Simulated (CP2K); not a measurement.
# Si2H4S (SMILES [SiH2]1[SiH2]S1): PM6

Aim: the vertical electron affinity of Si2H4S at PM6, from 2 runs. 

The calculation is run with CP2K 2026.2.

1 further run of the same task is left out (set aside as unsound or not needed).

**1. The structure to begin with**

The species is Si2H4S (7 atoms), meant as a singlet with charge 0. As SMILES, `[SiH2]1[SiH2]S1`. Geometry: relaxed at GFN2-xTB.

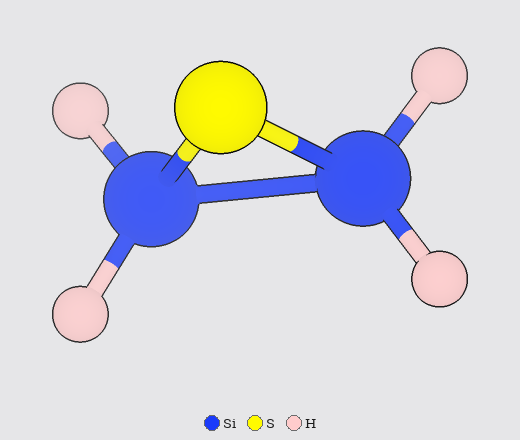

Viewed from a chosen angle; silicon blue, sulfur yellow, hydrogen pink.

**2. A single-point energy at PM6**

molecule.xyz reads:

```xyz
7

Si    -0.921990    -0.129530    -0.680260
Si     0.813880     0.485030     0.656400
S      0.488760    -1.611240     0.104310
H     -2.268150    -0.354160    -0.177480
H     -0.870080    -0.057660    -2.131810
H      0.679090     0.685120     2.090760
H      2.078490     0.982440     0.138070
```

job.inp reads:

```
&GLOBAL
    PROJECT job
    RUN_TYPE ENERGY
    PRINT_LEVEL MEDIUM
&END GLOBAL

&FORCE_EVAL
    METHOD QS
    &DFT
        &QS
            METHOD PM6
            EPS_DEFAULT 1.0E-10
            &SE
                &COULOMB
                    CUTOFF [angstrom] 50
                    RC_RANGE [angstrom] 0
                &END COULOMB
                &EXCHANGE
                    CUTOFF [angstrom] 50
                    RC_RANGE [angstrom] 0
                &END EXCHANGE
            &END SE
        &END QS
        &POISSON
            PERIODIC NONE
            POISSON_SOLVER ANALYTIC
        &END POISSON
        &SCF
            SCF_GUESS ATOMIC
            EPS_SCF 1.0E-06
            MAX_SCF 50
            &OT
                MINIMIZER DIIS
                PRECONDITIONER FULL_SINGLE_INVERSE
            &END OT
            &OUTER_SCF
                EPS_SCF 1.0E-06
                MAX_SCF 10
            &END OUTER_SCF
        &END SCF
        &PRINT
            &MOMENTS
                PERIODIC F
                REFERENCE COM
                MAX_MOMENT 1
            &END MOMENTS
            &MO_CUBES
                NLUMO 5
                NHOMO -1
                WRITE_CUBE F
            &END MO_CUBES
            &HIRSHFELD OFF
            &END HIRSHFELD
        &END PRINT
    &END DFT
    &SUBSYS
        &CELL
            ABC 16.3 14.6 16.2
            PERIODIC NONE
        &END CELL
        &TOPOLOGY
            COORD_FILE_NAME molecule.xyz
            COORD_FILE_FORMAT XYZ
            &CENTER_COORDINATES
            &END CENTER_COORDINATES
        &END TOPOLOGY
    &END SUBSYS
&END FORCE_EVAL
```

The run is started by

```
$ OMP_NUM_THREADS=1 cp2k.psmp -i job.inp > job.out 2>&1
```

Log:

```text
CP2K| version string:                                       CP2K version 2026.2
[...]
 GLOBAL| Method name                                                        CP2K
[...]
 GLOBAL| Run type                                                         ENERGY
[...]
                             - Atoms:                                          7
[...]
                             - Spherical basis functions:                     31
[...]
 Number of electrons:                                                         18
[...]
     1 OT DIIS     0.80E-01    0.0     0.25746977       -11.2433596338 -1.12E+01
[...]
    17 OT DIIS     0.80E-01    0.0     0.00000087       -13.7594194526 -1.51E-10
  *** SCF run converged in    17 steps ***
  Core-core repulsion energy [eV]:                            594.62788400020361
  Core Hamiltonian energy [eV]:                              -549.11122683693850
  Two-electron integral energy [eV]:                         -839.85900306357428
  Electronic energy [eV]:                                    -969.04072836872569
  Total energy [eV]:                                         -374.41284436852203
  Atomic reference energy [eV]:                               374.90465808587169
  Heat of formation [kcal/mol]:                                11.34149465191028
[...]
 SE_DIPOLE| Moment [Debye]          1.10535280      -3.63494028       0.23860057
 SE_DIPOLE| Derivative [a.u.]       0.00000000       0.00000000       0.00000000
 *** WARNING in qs_scf_post_se.F:140 :: Printing of MO cube files not ***
 *** implemented for Semi-Empirical method.                           ***
 ENERGY| Total FORCE_EVAL ( QS ) energy [hartree]            -13.759419452616747
[...]
```

Run time: 0.79 s. Hardware: 1 thread of Arm Neoverse V1, shared host.

**3. The doublet anion, same level**

molecule.xyz is that of step 2.

job.inp reads:

```
&GLOBAL
 PROJECT job
 RUN_TYPE ENERGY
 PRINT_LEVEL MEDIUM
&END GLOBAL

&FORCE_EVAL
 METHOD Quickstep
 &DFT
  CHARGE -1
  MULTIPLICITY 2
  UKS T
  &QS
   METHOD PM6
   EPS_DEFAULT 1.0E-10
   &SE
    &COULOMB
     CUTOFF [angstrom] 50
     RC_RANGE [angstrom] 0
    &END COULOMB
    &EXCHANGE
     CUTOFF [angstrom] 50
     RC_RANGE [angstrom] 0
    &END EXCHANGE
   &END SE
  &END QS
  &POISSON
   PERIODIC NONE
   POISSON_SOLVER ANALYTIC
  &END POISSON
  &SCF
   SCF_GUESS ATOMIC
   EPS_SCF 1.0E-06
   MAX_SCF 40
   &OT ON
    MINIMIZER DIIS
    PRECONDITIONER FULL_SINGLE_INVERSE
   &END OT
   &OUTER_SCF
    EPS_SCF 1.0E-06
    MAX_SCF 10
   &END OUTER_SCF
  &END SCF
  ! extra output
  &PRINT
   &MOMENTS
    PERIODIC F
    REFERENCE COM
    MAX_MOMENT 1
   &END MOMENTS
   &MO_CUBES
    NLUMO 3
    NHOMO -1
    WRITE_CUBE F
   &END MO_CUBES
   &HIRSHFELD OFF
   &END HIRSHFELD
  &END PRINT
 &END DFT
 ! structure
 &SUBSYS
  &CELL
   ABC [angstrom] 16.3 14.6 16.2
   PERIODIC NONE
  &END CELL
  &TOPOLOGY
   COORD_FILE_NAME molecule.xyz
   COORD_FILE_FORMAT XYZ
   &CENTER_COORDINATES
   &END CENTER_COORDINATES
  &END TOPOLOGY
 &END SUBSYS
&END FORCE_EVAL
```

The run is started by

```
$ OMP_NUM_THREADS=1 cp2k.psmp -i job.inp > job.out 2>&1
```

Log:

```text
CP2K| version string:                                       CP2K version 2026.2
[...]
 GLOBAL| Method name                                                        CP2K
[...]
 GLOBAL| Run type                                                         ENERGY
[...]
                             - Atoms:                                          7
[...]
                             - Spherical basis functions:                     31
[...]
 Number of electrons:                                                         10
[...]
     1 OT DIIS     0.80E-01    0.0     0.12093305       -11.4091178880 -1.14E+01
[...]
    14 OT DIIS     0.80E-01    0.0     0.00000098       -13.8011819422 -2.52E-10
  *** SCF run converged in    14 steps ***
  Core-core repulsion energy [eV]:                            594.62788400020361
  Core Hamiltonian energy [eV]:                              -571.78471979422318
  Two-electron integral energy [eV]:                         -796.78484741692444
  Electronic energy [eV]:                                    -970.17714350268545
  Total energy [eV]:                                         -375.54925950248173
  Atomic reference energy [eV]:                               374.90465808587169
  Heat of formation [kcal/mol]:                               -14.86486297798673
[...]
 SE_DIPOLE| Moment [Debye]          1.97995916      -0.40025269       1.35669712
 SE_DIPOLE| Derivative [a.u.]       0.00000000       0.00000000       0.00000000
 *** WARNING in qs_scf_post_se.F:140 :: Printing of MO cube files not ***
 *** implemented for Semi-Empirical method.                           ***
 ENERGY| Total FORCE_EVAL ( QS ) energy [hartree]            -13.801181942167087
[...]
```

It took 1.7 s on 1 thread of Arm Neoverse V1, shared host.

**4. Results**

Level: PM6.

| quantity | value |
| --- | --- |
| singlet Si2H4S: total energy | -13.75942 Eh |
| singlet Si2H4S: dipole moment | 3.81 D |
| singlet Si2H4S: heat of formation | 11.3 kcal/mol |
| doublet anion: total energy | -13.80118 Eh |
| doublet anion: heat of formation | -14.9 kcal/mol |
| vertical electron affinity (to the doublet anion) | 1.136 eV |

What this shows: At fixed nuclei the extra electron is bound by 1.14 eV (110 kJ/mol). A minimal valence basis can't be trusted even for the sign of an electron affinity.
